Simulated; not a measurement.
# Na2CdO2: a trial structure relaxed, part 2 of 3

Where does this trial cell of Na2CdO2 go when cell and atoms are let free?

DFT PBE, scalar-relativistic, plane waves, PAW. The steps go on from the part before.

### Step 4. Coarse relaxation

input.yaml

```yaml
crystal:
  lattice:
    - [3.57658439, 0.0, 0.0]
    - [0.0, 3.57658439, 0.0]
    - [0.0, 0.0, 6.56843507]
  atoms:
    - { symbol: Na, position: [0.0, 0.0, 0.5972534] }
    - { symbol: Na, position: [0.5, 0.5, 0.01828767] }
    - { symbol: Cd, position: [0.0, 0.0, 0.07277155] }
    - { symbol: O, position: [0.5, 0.0, 0.00137699] }
    - { symbol: O, position: [0.0, 0.5, 0.00137699] }
basis:
  ecutwfc: 420
kpoints:
  mp_grid: { grid: [6, 6, 4] }
hamiltonian:
  xc: pbe
scf:
  occupations: { method: gaussian, width: 0.1 }
  lower_state_search: "off"
output:
  forces: true
  stress: true
  eigenvalues: true
relax:
  adjacent_minimum: "off"
  f_tol: 0.04
  max_steps: 70
  cell: { stress_tol: 0.4 }
```

Started as:

```bash
> dft run input.yaml --threads 1 --pin off --max-ram 2560MiB --backend cpu --events-out ev --progress --plain --runs-dir out
```

What it wrote:

```text
Warning: RAYON_NUM_THREADS=1 ignored (pool sized by the plan → 1); use --threads N
Engine: dft, aarch64-unknown-linux-gnu
Pseudopotentials: kind: paw
Pseudopotential: Na, paw, valence charge 9, recommended cutoff 420 eV (normal), Na.paw
Pseudopotential: Cd, paw, valence charge 20, recommended cutoff 420 eV (normal), Cd.paw
Pseudopotential: O, paw, valence charge 6, recommended cutoff 420 eV (normal), O.paw
Functional definition: PBE
  parameter kappa = 0.804
  parameter beta = 0.06672455060314922
  exchange = pbe_x(kappa = kappa, mu = beta*pi^2/3)
  correlation = pbe_c(beta = beta)
Crystal: 5 atoms, lattice volume = 84.023 Å³
Basis set: ecut = 420 eV, 1633 PW (Γ), exchange–correlation on 48×48×90 points (8 copies of the dense FFT grid, shifted against one another)
Bands: 30, of which v1, the nominal top of the filled ones, is band 25 counted from 1 (24 counted from 0)
Symmetry: 8 space group operations
Space group: P4mm (ITA 99), of the structure as read, at distance tolerance 4.4e-5 Å
k-points: 30 of 144 (time reversal used)
Non-local potential: Na, projectors of the file, l = 0: 3, l = 1: 2, l = 2: 1
Non-local potential: Cd, projectors of the file, l = 0: 3, l = 1: 2, l = 2: 2, l = 3: 1
Non-local potential: O, projectors of the file, l = 0: 2, l = 1: 2, l = 2: 1
PAW form: soft (Blöchl's): semilocal exchange-correlation on the pseudo side does not see the compensation charge
PAW one-centre angular grid: Na, 110 points (default); XC on 64 Gauss nodes
PAW one-centre angular grid: Cd, 590 points (default); XC on 64 Gauss nodes
PAW one-centre angular grid: O, 110 points (default); XC on 64 Gauss nodes
Initial density: superposition of atomic densities (neutral atoms: chi_scale 0, normalization atom), corrected by the library's trained network
Initial wavefunctions: pseudopotential atomic-orbital guess
Functional: x = pbe(κ = 0.804, μ = 0.2195149727645171), c = pbe(β = 0.06672455060314922)
SCF iter   1: F=—  HF=-12353.352524 eV  |F-HF|=—  |Δ(HF+E_count)|=         —  Δρ=1.66e-2  dr2=3.42e-1  ethr=1.77e-3  ⟨swp⟩=5.7  Hψ=3469  notcnv=0
preconditioner: auto → LDOS  [metal: Δε(μ)=0.040 eV  Ē_g=16.999 eV  σ=0.100 eV  W_gap=0.22  n_scr=20 (ndim 8)  ℏωp=25.0 eV  f_vac=0.336  D(μ)=3.01/eV (n_scr^D=20)  β→1.0]
SCF iter   2: F=—  HF=-12353.274108 eV  |F-HF|=—  |Δ(HF+E_count)|=   7.84e-2  Δρ=1.19e-2  dr2=1.09e-1  ethr=6.83e-4  ⟨swp⟩=2.2  Hψ=1702  notcnv=0  defer=19
SCF iter   3: F=—  HF=-12353.263523 eV  |F-HF|=—  |Δ(HF+E_count)|=   1.06e-2  Δρ=6.41e-3  dr2=4.63e-2  ethr=2.18e-4  ⟨swp⟩=2.0  Hψ=1482  notcnv=0  defer=19
SCF iter   4: F=—  HF=-12353.257161 eV  |F-HF|=—  |Δ(HF+E_count)|=   6.36e-3  Δρ=4.28e-3  dr2=1.77e-2  ethr=9.26e-5  ⟨swp⟩=2.0  Hψ=1005  notcnv=0  defer=19
SCF iter   5: F=—  HF=-12353.252962 eV  |F-HF|=—  |Δ(HF+E_count)|=   4.20e-3  Δρ=1.84e-3  dr2=2.79e-3  ethr=3.53e-5  ⟨swp⟩=2.0  Hψ=1186  notcnv=0  defer=19
SCF iter   6: F=—  HF=-12353.252215 eV  |F-HF|=—  |Δ(HF+E_count)|=   7.47e-4  Δρ=5.02e-4  dr2=1.98e-4  ethr=5.57e-6  ⟨swp⟩=2.2  Hψ=1464  notcnv=0  defer=19
SCF iter   7: F=—  HF=-12353.252198 eV  |F-HF|=—  |Δ(HF+E_count)|=   1.69e-5  Δρ=1.25e-4  dr2=1.40e-5  ethr=3.96e-7  ⟨swp⟩=2.0  Hψ=1537  notcnv=0  defer=19
SCF iter   8: F=—  HF=-12353.254261 eV  |F-HF|=—  |Δ(HF+E_count)|=   2.06e-3  Δρ=3.70e-5  dr2=8.53e-7  ethr=2.81e-8  ⟨swp⟩=2.0  Hψ=1486  notcnv=0  defer=19
SCF iter   9: F=-12353.254262 eV  HF=-12353.254262 eV  |F-HF|=2.00e-10  |Δ(HF+E_count)|=   4.70e-7  Δρ=8.78e-6  dr2=9.01e-8  ethr=2.00e-10  ⟨swp⟩=5.5  Hψ=3985  notcnv=0
SCF 1 converged in 9 iterations: F = -12353.254262 eV  dr2 = 9.01e-8
relax step   1: F+E_penalty+E_count = -12353.25426155 eV  Δ(F+E_penalty+E_count) = +0.000e0 eV  max|allowed force component| = 3.866e0 eV/Å  Δτ_max = 0.0000 Å  P = +56.793 GPa  Ω = 84.023 Å³  (9 SCF iters, dr2 threshold 1.00e-7 eV, accepted)
Crystal: 5 atoms, lattice volume = 92.397 Å³
Basis set: ecut = 420 eV, 1797 PW (Γ), exchange–correlation on 48×48×90 points (8 copies of the dense FFT grid, shifted against one another)
Initial density: handed on by an earlier stage of this run
Initial wavefunctions: those handed on with the density
iter 1 solved again at ethr=7.91e-4 eV; its pass at ethr=3.10e-3 eV (dr2=3.95e-1 eV) is discarded
SCF iter   1: F=—  HF=-12356.879406 eV  |F-HF|=—  |Δ(HF+E_count)|=         —  Δρ=1.71e-2  dr2=3.96e-1  ethr=7.91e-4  ⟨swp⟩=1.0  Hψ=4778  notcnv=0
preconditioner: auto → LDOS  [insulator: Δε(μ)=0.194 eV  Ē_g=16.409 eV  σ=0.100 eV  W_gap=0.81  n_scr=20 (ndim 8)  ℏωp=23.8 eV  f_vac=0.379  D(μ)=0.53/eV (n_scr^D=2)  ε∞_Penn≈3.1  β→1.0]
SCF iter   2: F=—  HF=-12356.882850 eV  |F-HF|=—  |Δ(HF+E_count)|=   3.44e-3  Δρ=2.42e-2  dr2=5.64e-1  ethr=7.91e-4  ⟨swp⟩=3.4  Hψ=1769  notcnv=0  defer=2
SCF iter   3: F=—  HF=-12356.742853 eV  |F-HF|=—  |Δ(HF+E_count)|=   1.40e-1  Δρ=5.54e-3  dr2=6.25e-2  ethr=7.91e-4  ⟨swp⟩=2.5  Hψ=1622  notcnv=0  defer=18
SCF iter   4: F=—  HF=-12356.735481 eV  |F-HF|=—  |Δ(HF+E_count)|=   7.37e-3  Δρ=2.05e-3  dr2=1.06e-2  ethr=1.25e-4  ⟨swp⟩=1.2  Hψ=952  notcnv=0  defer=18
SCF iter   5: F=—  HF=-12356.734374 eV  |F-HF|=—  |Δ(HF+E_count)|=   1.11e-3  Δρ=5.57e-4  dr2=3.87e-4  ethr=2.12e-5  ⟨swp⟩=1.8  Hψ=988  notcnv=0  defer=18
SCF iter   6: F=—  HF=-12356.737059 eV  |F-HF|=—  |Δ(HF+E_count)|=   2.68e-3  Δρ=2.75e-4  dr2=1.62e-4  ethr=7.74e-7  ⟨swp⟩=2.0  Hψ=1433  notcnv=0  defer=18
SCF iter   7: F=—  HF=-12356.737069 eV  |F-HF|=—  |Δ(HF+E_count)|=   1.00e-5  Δρ=5.03e-5  dr2=2.58e-6  ethr=3.24e-7  ⟨swp⟩=2.0  Hψ=1065  notcnv=0  defer=18
SCF iter   8: F=-12356.737072 eV  HF=-12356.737072 eV  |F-HF|=2.42e-8  |Δ(HF+E_count)|=   2.63e-6  Δρ=1.69e-5  dr2=2.02e-7  ethr=1.00e-9  ⟨swp⟩=7.6  Hψ=3874  notcnv=0
SCF 2 converged in 8 iterations: F = -12356.737072 eV  dr2 = 2.02e-7
relax step   2: F+E_penalty+E_count = -12356.73707153 eV  Δ(F+E_penalty+E_count) = -3.483e0 eV  max|allowed force component| = 1.813e0 eV/Å  Δτ_max = 0.0207 Å  P = +32.441 GPa  Ω = 92.397 Å³  energy of the carried Pulay correction = -1.502e-2 eV  (8 SCF iters, dr2 threshold 5.00e-7 eV, accepted)
Crystal: 5 atoms, lattice volume = 100.424 Å³
Basis set: ecut = 420 eV, 1981 PW (Γ), exchange–correlation on 48×48×90 points (8 copies of the dense FFT grid, shifted against one another)
iter 1 solved again at ethr=3.43e-4 eV; its pass at ethr=3.10e-3 eV (dr2=1.71e-1 eV) is discarded
SCF iter   1: F=—  HF=-12358.852126 eV  |F-HF|=—  |Δ(HF+E_count)|=         —  Δρ=1.43e-2  dr2=1.70e-1  ethr=3.43e-4  ⟨swp⟩=1.0  Hψ=4658  notcnv=0
preconditioner: auto → LDOS  [metal: Δε(μ)=0.156 eV  Ē_g=15.898 eV  σ=0.100 eV  W_gap=0.50  n_scr=20 (ndim 8)  ℏωp=22.8 eV  f_vac=0.391  D(μ)=0.98/eV (n_scr^D=2)  β→1.0]
SCF iter   2: F=—  HF=-12358.844853 eV  |F-HF|=—  |Δ(HF+E_count)|=   7.27e-3  Δρ=1.57e-2  dr2=1.92e-1  ethr=3.40e-4  ⟨swp⟩=2.5  Hψ=1583  notcnv=0
SCF iter   3: F=—  HF=-12358.797338 eV  |F-HF|=—  |Δ(HF+E_count)|=   4.75e-2  Δρ=9.43e-4  dr2=2.36e-3  ethr=3.40e-4  ⟨swp⟩=2.0  Hψ=1661  notcnv=0  defer=16
SCF iter   4: F=—  HF=-12358.797046 eV  |F-HF|=—  |Δ(HF+E_count)|=   2.92e-4  Δρ=7.58e-4  dr2=5.12e-4  ethr=4.73e-6  ⟨swp⟩=2.6  Hψ=1713  notcnv=0  defer=16
SCF iter   5: F=—  HF=-12358.796930 eV  |F-HF|=—  |Δ(HF+E_count)|=   1.16e-4  Δρ=2.17e-4  dr2=5.75e-5  ethr=1.02e-6  ⟨swp⟩=2.0  Hψ=1607  notcnv=0  defer=16
SCF iter   6: F=—  HF=-12358.800180 eV  |F-HF|=—  |Δ(HF+E_count)|=   3.25e-3  Δρ=6.06e-5  dr2=2.60e-6  ethr=1.15e-7  ⟨swp⟩=2.1  Hψ=1530  notcnv=0  defer=16
SCF iter   7: F=-12358.800183 eV  HF=-12358.800183 eV  |F-HF|=2.24e-7  |Δ(HF+E_count)|=   2.55e-6  Δρ=1.51e-5  dr2=1.88e-7  ethr=1.00e-9  ⟨swp⟩=7.4  Hψ=3914  notcnv=0
SCF 3 converged in 7 iterations: F = -12358.800183 eV  dr2 = 1.88e-7
relax step   3: F+E_penalty+E_count = -12358.80018303 eV  Δ(F+E_penalty+E_count) = -2.063e0 eV  max|allowed force component| = 5.954e-1 eV/Å  Δτ_max = 0.0454 Å  P = +16.031 GPa  Ω = 100.424 Å³  energy of the carried Pulay correction = -2.814e-2 eV  (7 SCF iters, dr2 threshold 5.00e-7 eV, accepted)
[... from here on, the SCF cycles and remarks between the steps are left out ...]
relax step   4: F+E_penalty+E_count = -12359.83527220 eV  Δ(F+E_penalty+E_count) = -1.035e0 eV  max|allowed force component| = 3.492e-1 eV/Å  Δτ_max = 0.0760 Å  P = +5.601 GPa  Ω = 106.887 Å³  energy of the carried Pulay correction = -3.791e-2 eV  (8 SCF iters, dr2 threshold 5.00e-7 eV, accepted)
relax step   5: F+E_penalty+E_count = -12360.15992289 eV  Δ(F+E_penalty+E_count) = -3.247e-1 eV  max|allowed force component| = 4.490e-1 eV/Å  Δτ_max = 0.0654 Å  P = +0.876 GPa  Ω = 107.154 Å³  energy of the carried Pulay correction = -3.830e-2 eV  (8 SCF iters, dr2 threshold 5.00e-7 eV, accepted)
relax step   6: F+E_penalty+E_count = -12360.25092294 eV  Δ(F+E_penalty+E_count) = -9.100e-2 eV  max|allowed force component| = 2.518e-1 eV/Å  Δτ_max = 0.0906 Å  P = +0.877 GPa  Ω = 101.898 Å³  energy of the carried Pulay correction = -3.043e-2 eV  (8 SCF iters, dr2 threshold 5.00e-7 eV, accepted)
relax step   7: F+E_penalty+E_count = -12360.28862827 eV  Δ(F+E_penalty+E_count) = -3.771e-2 eV  max|allowed force component| = 1.667e-1 eV/Å  Δτ_max = 0.1099 Å  P = -1.074 GPa  Ω = 101.923 Å³  energy of the carried Pulay correction = -3.046e-2 eV  (7 SCF iters, dr2 threshold 5.00e-7 eV, accepted)
relax step   8: F+E_penalty+E_count = -12360.29537214 eV  Δ(F+E_penalty+E_count) = -6.744e-3 eV  max|allowed force component| = 2.153e-1 eV/Å  Δτ_max = 0.1061 Å  P = -0.251 GPa  Ω = 100.831 Å³  energy of the carried Pulay correction = -2.877e-2 eV  (6 SCF iters, dr2 threshold 5.00e-7 eV, accepted)
relax step   9: F+E_penalty+E_count = -12360.30218896 eV  Δ(F+E_penalty+E_count) = -6.817e-3 eV  max|allowed force component| = 3.015e-2 eV/Å  Δτ_max = 0.0193 Å  P = -0.217 GPa  Ω = 101.458 Å³  energy of the carried Pulay correction = -2.975e-2 eV  (6 SCF iters, dr2 threshold 5.00e-7 eV, accepted)
relax step  10: F+E_penalty+E_count = -12360.69734772 eV  Δ(F+E_penalty+E_count) = -3.952e-1 eV  max|allowed force component| = 3.976e-2 eV/Å  Δτ_max = 0.0000 Å  P = +4.068 GPa  Ω = 101.458 Å³  stress off target by 5.82e0 GPa  SCF on the basis re-selected at this cell (its energy is not comparable with the rows above)  (8 SCF iters)
relax step  11: F+E_penalty+E_count = -12360.81792283 eV  Δ(F+E_penalty+E_count) = -1.206e-1 eV  max|allowed force component| = 3.852e-2 eV/Å  Δτ_max = 0.0665 Å  P = +1.047 GPa  Ω = 108.449 Å³  energy of the carried Pulay correction = -1.452e-2 eV  (7 SCF iters, dr2 threshold 5.00e-7 eV, accepted)
relax step  12: F+E_penalty+E_count = -12360.82638745 eV  Δ(F+E_penalty+E_count) = -8.465e-3 eV  max|allowed force component| = 3.785e-2 eV/Å  Δτ_max = 0.0730 Å  P = +0.148 GPa  Ω = 110.573 Å³  energy of the carried Pulay correction = -2.060e-2 eV  (6 SCF iters, dr2 threshold 5.00e-7 eV, accepted)
iter 1 solved again at ethr=1.04e-6 eV; its pass at ethr=3.10e-3 eV (dr2=5.21e-4 eV) is discarded
SCF iter   1: F=—  HF=-12360.832584 eV  |F-HF|=—  |Δ(HF+E_count)|=         —  Δρ=8.83e-4  dr2=2.66e-4  ethr=1.04e-6  ⟨swp⟩=3.1  Hψ=5481  notcnv=0
preconditioner: auto → LDOS  [insulator: Δε(μ)=0.187 eV  Ē_g=15.721 eV  σ=0.100 eV  W_gap=0.76  n_scr=28 (ndim 8)  ℏωp=21.8 eV  f_vac=0.363  D(μ)=1.10/eV (n_scr^D=2)  ε∞_Penn≈2.9  β→1.0]
SCF iter   2: F=—  HF=-12360.848755 eV  |F-HF|=—  |Δ(HF+E_count)|=   1.62e-2  Δρ=7.36e-4  dr2=6.71e-4  ethr=5.33e-7  ⟨swp⟩=2.3  Hψ=1512  notcnv=0
SCF iter   3: F=—  HF=-12360.848167 eV  |F-HF|=—  |Δ(HF+E_count)|=   5.88e-4  Δρ=1.33e-4  dr2=1.66e-5  ethr=5.33e-7  ⟨swp⟩=2.0  Hψ=1291  notcnv=0
SCF iter   4: F=—  HF=-12360.849171 eV  |F-HF|=—  |Δ(HF+E_count)|=   1.00e-3  Δρ=7.22e-5  dr2=5.64e-6  ethr=3.31e-8  ⟨swp⟩=2.0  Hψ=1501  notcnv=0
SCF iter   5: F=—  HF=-12360.849173 eV  |F-HF|=—  |Δ(HF+E_count)|=   2.61e-6  Δρ=1.32e-5  dr2=1.39e-7  ethr=1.13e-8  ⟨swp⟩=2.0  Hψ=1374  notcnv=0
SCF iter   6: F=—  HF=-12360.849183 eV  |F-HF|=—  |Δ(HF+E_count)|=   1.01e-5  Δρ=3.51e-6  dr2=2.98e-8  ethr=2.79e-10  ⟨swp⟩=2.0  Hψ=1500  notcnv=0
SCF iter   7: F=-12360.849183 eV  HF=-12360.849183 eV  |F-HF|=2.34e-9  |Δ(HF+E_count)|=   3.32e-8  Δρ=1.09e-6  dr2=2.24e-9  ethr=6.40e-12  ⟨swp⟩=3.0  Hψ=3532  notcnv=0
SCF 13 converged in 7 iterations: F = -12360.849183 eV  dr2 = 2.24e-9
relax step  13: F+E_penalty+E_count = -12360.84918338 eV  Δ(F+E_penalty+E_count) = -2.280e-2 eV  max|allowed force component| = 3.840e-2 eV/Å  Δτ_max = 0.0000 Å  P = +0.201 GPa  Ω = 110.573 Å³  stress off target by 2.86e-1 GPa  SCF on the basis re-selected at this cell (its energy is not comparable with the rows above)  (7 SCF iters)
basis re-selected at this cell: Δ(F+E_penalty+E_count) = -2.280e-2 eV, ΔP = +0.053 GPa vs the last step (what re-selecting the basis moved, of the pressure what is left beyond the Pulay correction that the steps carried, after the strain that the cell walked since its last selection, with what the two solves' SCF thresholds leave and, on support functions, any second-order correction that the steps lacked; it is no measure of the basis error at this ecutwfc). This SCF's stress stands 2.86e-1 GPa from its target on what of the cell is left free (relax.cell.stress_tol is 4.00e-1 GPa) and its largest allowed force component is 3.84e-2 eV/Å (relax.f_tol is 4.00e-2 eV/Å): within both
SCF converged after 7 iterations
Free energy (F): -12360.849183 eV
Harris-Foulkes:  -12360.849183 eV  (|F-HF|=2.34e-9)
Internal energy: -12360.843493 eV  (E = F + TS)
E sigma→0 (E₀):  -12360.846338 eV
Entropy (-TS):   -0.005690 eV (-1.138 meV/atom)
Fermi energy:    3.642482 eV
--- Per-component energies (eV) ---
  E_band       = -1037.482093
  E_kinetic    = 1093.100711
  E_local      = -8993.072757  (includes V_loc(G=0)·N_el)
  E_nonlocal   = 361.125400
  E_hartree    = 3850.308160
  E_xc         = -401.911943
  E_vxc        = -509.503002  (∫ρ·V_xc dr)
  E_paw        = -4924.618648  (= ΣΔE_a)
  E_vpaw       = -689.755562  (= ΣTr[D̂ρ^β])
  E_aug_tail   = 0.004532  (compensation charges beyond the density's cutoff)
  E_ewald      = -3345.778948
  E_smearing   = -0.005690  (= −TS)
  E_closure    = -0.000000  (closes the sum)
  Σ components = -12360.849183   (vs F -12360.849183, Δ=0.00e0)
--- Forces (eV/Å), atoms counted from 1 ---
  atom   1  Na     0.00000000    -0.00000000    -0.03654856
  atom   2  Na     0.00000000     0.00000000     0.02277234
  atom   3  Cd     0.00000000     0.00000000     0.03838858
  atom   4  O      0.00000000    -0.00000000    -0.01232885
  atom   5  O      0.00000000     0.00000000    -0.01232885
  max |Σ_I F_I| component: 4.53e-5 eV/Å
--- Stress (GPa, compression-positive) ---
        0.286010      -0.000000      -0.000000
       -0.000000       0.286010       0.000000
       -0.000000       0.000000       0.030423
  P = ⅓ Tr σ = 0.2008 GPa (2.008 kbar)
--- Band table (eV; the first three rows and the last of 30) ---
  k-point 0: bands = ["-97.9077", "-59.2359", "-58.8540", "-58.8540", "-49.6104", "-45.3551", "-21.5739", "-21.4986", "-21.4986", "-17.4211", "-17.2624", "-17.2624", "-12.6545", "-12.1815", "-4.1657", "-4.0844", "-4.0844", "-3.6125", "-3.1935", "1.2209", "1.2221", "1.2221", "2.9063", "2.9117", "3.0829", "3.0829", "7.0848", "8.2902", "10.9143", "10.9143"]
  k-point 1: bands = ["-97.9077", "-59.2359", "-58.8540", "-58.8540", "-49.6104", "-45.3551", "-21.5749", "-21.4986", "-21.4986", "-17.4212", "-17.2624", "-17.2624", "-12.6534", "-12.1813", "-4.1463", "-4.0843", "-4.0843", "-3.6124", "-3.1941", "0.9507", "1.2273", "1.2273", "2.8879", "3.0831", "3.0831", "3.5122", "6.2078", "8.9455", "10.7023", "10.7023"]
  k-point 2: bands = ["-97.9077", "-59.2359", "-58.8540", "-58.8540", "-49.6103", "-45.3551", "-21.5759", "-21.4987", "-21.4987", "-17.4213", "-17.2624", "-17.2624", "-12.6523", "-12.1810", "-4.1266", "-4.0842", "-4.0842", "-3.6124", "-3.1947", "0.7521", "1.2326", "1.2326", "2.8698", "3.0833", "3.0833", "4.4176", "5.1684", "9.6565", "10.5279", "10.5279"]
  k-point 29: bands = ["-97.9077", "-59.2359", "-58.8541", "-58.8541", "-49.6103", "-45.3548", "-21.5751", "-21.5012", "-21.5012", "-17.4193", "-17.3359", "-17.3359", "-12.1038", "-12.1038", "-4.2242", "-4.1213", "-3.9186", "-3.9186", "-3.8130", "-1.0727", "1.7972", "2.1873", "2.1873", "3.3024", "3.8703", "4.9156", "8.0735", "8.2543", "8.2543", "9.5238"]
--- Relaxed structure (11 steps of the walk, 11 accepted, 2 SCFs on fresh bases) ---
  F+E_penalty+E_count = -12360.84918338 eV   max|allowed force component| = 3.840e-2 eV/Å   (the final SCF, on the basis selected at the relaxed cell)
  cell:  # Å, volume = 110.5729 Å³
    - [4.389330886022048, -1.2581506929503061e-33, -1.5407431337496912e-32]
    - [-1.4154195295690945e-33, 4.389330886022048, 0.0]
    - [-2.8295910651176255e-32, 0.0, 5.739207289011979]
  atoms:
    - { symbol: Na, position: [-2.519427404675828e-33, -1.3177747429038154e-82, 0.6377264539106572] }
    - { symbol: Na, position: [0.5, 0.5, -0.011670602093628935] }
    - { symbol: Cd, position: [1.9424091993169304e-33, -6.588873714519077e-83, 0.08989467399651924] }
    - { symbol: O, position: [0.5, -2.299050954863563e-68, -0.012441962906773631] }
    - { symbol: O, position: [7.712086425079696e-34, 0.5, -0.012441962906773622] }
```

It took 90 s on 1 thread of Arm Neoverse V2, shared host; peak memory 0.38 GiB.

The steps of the relaxation:

```csv
step,E - E(step 1) (eV/cell),largest force component (eV/Å),pressure (GPa),volume (Å³)
1,0.0000,3.8661,56.79,84.02
2,-3.4828,1.8126,32.44,92.40
3,-5.5459,0.5954,16.03,100.42
4,-6.5810,0.3492,5.60,106.89
5,-6.9057,0.4490,0.88,107.15
6,-6.9967,0.2518,0.88,101.90
7,-7.0344,0.1667,-1.07,101.92
8,-7.0411,0.2153,-0.25,100.83
9,-7.0479,0.0301,-0.22,101.46
10,-7.4431,0.0398,4.07,101.46
11,-7.5637,0.0385,1.05,108.45
12,-7.5721,0.0379,0.15,110.57
13,-7.5949,0.0384,0.20,110.57
```

Step 1 is the start. Steps 10, 13 each repeat the geometry before them on a plane-wave basis chosen anew, so the energy can jump there without any move.

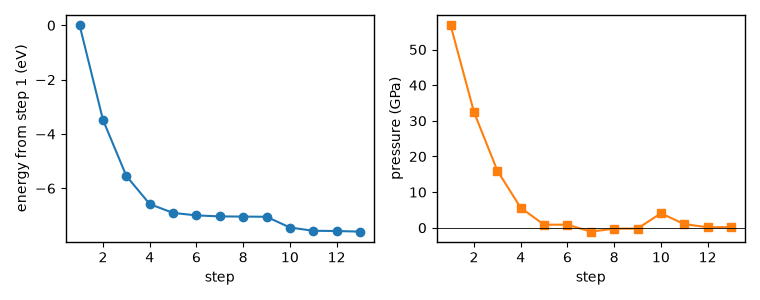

Energy and pressure along the relaxation.

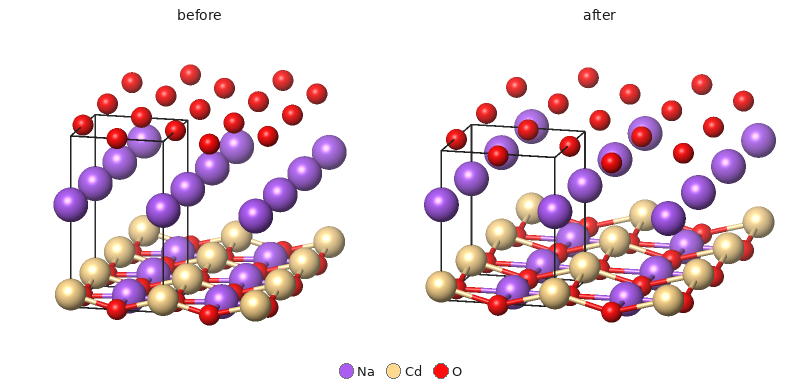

The structure before (left) and after (right) the relaxation, drawn at the same scale.

|  | before | after | change |
| --- | --- | --- | --- |
| a (Å) | 3.577 | 4.389 | +22.7 % |
| b (Å) | 3.577 | 4.389 | +22.7 % |
| c (Å) | 6.568 | 5.739 | -12.6 % |
| volume (Å³/atom) | 16.80 | 22.11 | +31.6 % |
| shortest distance (Å) | 1.792 | 2.195 | +22.5 % |
| space group (0.01 Å) | P4mm | P4mm | same |

Forces and stress were held to the start's 8 operations: a distortion of lower symmetry was not tested.

(Part 2 of 3 ends here.)
